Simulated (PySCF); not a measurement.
# CCSDT/STO-3G run of MgO (magnesium oxide)

What is the energy change on altering one bond length of MgO (magnesium oxide) at CCSDT/STO-3G? Input form: a Python script.

Program for the calculation: PySCF 2.14.0.

7 further runs of the same task are left out: 7 set aside as unsound or not needed.

## (1) The system as given

The species is MgO (2 atoms), meant as a singlet with charge 0. As SMILES, `[O]=[Mg]`. The shape comes from GFN2-xTB, which is rough for such elements, and wasn't checked as a minimum.

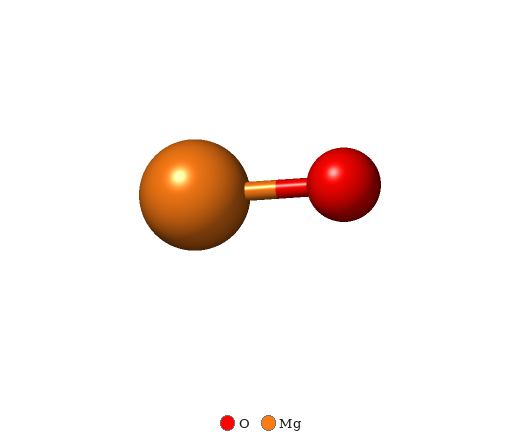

The structure, seen from a chosen angle (oxygen red, magnesium orange).

## (2) The energy at CCSDT/STO-3G

Input file calc.py:

```python
# magnesium oxide
from pyscf import gto, scf, cc

mol = gto.Mole()
mol.atom = [
    ('O', (0.000000, 0.000000, 0.000000)),
    ('Mg', (0.000000, 0.000000, 1.641970)),
]
mol.verbose = 4
mol.basis = 'sto-3g'
mol.max_memory = 1860
mol.build()

myscf = scf.RHF(mol)
myscf.conv_tol = 1e-10
myscf.kernel()
if not myscf.converged:
    myscf = myscf.newton().run(myscf.mo_coeff, myscf.mo_occ)

mycc = cc.CCSDT(myscf, frozen=2)
mycc.kernel()
etot = mycc.e_tot
print(f'total energy: {etot:.8f} hartree')
```

Started as:

```
OMP_NUM_THREADS=1 python calc.py
```

Standard output:

```text
PySCF version 2.14.0

[INPUT] num. atoms = 2
[INPUT] num. electrons = 20
[INPUT] charge = 0
[INPUT] spin (= nelec alpha-beta = 2S) = 0
[INPUT] symmetry False subgroup None
[INPUT] Mole.unit = angstrom
[INPUT] Symbol           X                Y                Z      unit          X                Y                Z       unit  Magmom
[INPUT]  1 O      0.000000000000   0.000000000000   0.000000000000 AA    0.000000000000   0.000000000000   0.000000000000 Bohr   0.0
[INPUT]  2 Mg     0.000000000000   0.000000000000   1.641970000000 AA    0.000000000000   0.000000000000   3.102873604752 Bohr   0.0

nuclear repulsion = 30.9390623752687
number of shells = 8
number of NR pGTOs = 42
number of NR cGTOs = 14
basis = sto-3g
ecp = {}

[... 41 lines left out ...]
converged SCF energy = -270.769324227381
[... 16 lines left out ...]
WARN: A large `blksize` is being used, which may cause large memory consumption
[... 13 lines left out ...]
Init t2, MP2 energy = -270.872942911852  E_corr(MP2) -0.103618684471
[... 19 lines left out ...]
RCCSDT converged
[... 3 lines left out ...]
total energy: -270.90756775 hartree
```

Run time: 1.7 s. Hardware: 1 thread of Intel Xeon Platinum 8259CL at 2.50GHz (Skylake/Cascade Lake), shared host; peak memory 0.11 GiB.

## (3) The distorted shape at the same level

Input file run.py:

```python
from pyscf import gto, cc

mol = gto.Mole()
mol.atom = '''
O    0.000000   0.000000  -0.821030
Mg   0.000000   0.000000   1.641970
'''
mol.max_memory = 1860
mol.verbose = 3
mol.basis = 'sto-3g'
mol.spin = 0
mol.build()

mf = mol.RHF()
mf.conv_tol = 1e-10
mf.kernel()
if not mf.converged:
    mf = mf.newton().run(mf.mo_coeff, mf.mo_occ)

mycc = cc.CCSDT(mf, frozen=2)
mycc.kernel()
e_tot = mycc.e_tot
print('E = %.10f Eh' % e_tot)
```

Started as:

```
OMP_NUM_THREADS=1 python run.py
```

Standard output:

```text
converged SCF energy = -270.706706905509
_make_eris_incore_RCCSDT

WARN: A large `blksize` is being used, which may cause large memory consumption
      for storing contraction intermediates. If memory is sufficient, consider using
      `pyscf.cc.rccsdt_highm.RCCSDT` instead.

RCCSDT converged
E(RCCSDT) = -270.794892583924   E_corr = -0.08818567841505405
E_corr(same-spin) = -0.00771560408340398
E_corr(oppo-spin) = -0.0804700743316501
E = -270.7948925839 Eh
```

Wall time 2.2 s (1 thread of Intel Xeon Platinum 8259CL at 2.50GHz (Skylake/Cascade Lake), shared host); peak memory 0.12 GiB.

## (4) Summary of results

Level: CCSDT/STO-3G, 2 core orbitals frozen.

```
                                                          quantity          value
                                         first shape: total energy  -270.90757 Eh
                 first shape: dipole moment (Hartree–Fock density)         5.22 D
                  first shape: HOMO energy (Hartree–Fock orbitals)       -3.12 eV
                  first shape: LUMO energy (Hartree–Fock orbitals)        8.16 eV
                first shape: HOMO–LUMO gap (Hartree–Fock orbitals)       11.28 eV
          first shape: correlation energy (2 core orbitals frozen)     -138.2 mEh
                                        first shape: T1 diagnostic          0.033
                                     distorted shape: total energy  -270.79489 Eh
             distorted shape: dipole moment (Hartree–Fock density)         3.11 D
              distorted shape: HOMO energy (Hartree–Fock orbitals)       -2.38 eV
              distorted shape: LUMO energy (Hartree–Fock orbitals)        7.84 eV
            distorted shape: HOMO–LUMO gap (Hartree–Fock orbitals)       10.21 eV
      distorted shape: correlation energy (2 core orbitals frozen)      -88.2 mEh
                                    distorted shape: T1 diagnostic          0.013
energy change with the O1–Mg2 bond stretched from 1.642 to 2.463 Å       3.066 eV
```

**Reading.** With the O1–Mg2 bond stretched from 1.642 to 2.463 Å the energy rises by 3.07 eV (296 kJ/mol). The first shape isn't relaxed at this level, so the change isn't measured from a minimum. The minimal basis adds a large error of its own. The T1 diagnostic (first shape) of 0.033 is above the customary mark for such species, so a single reference may not serve.
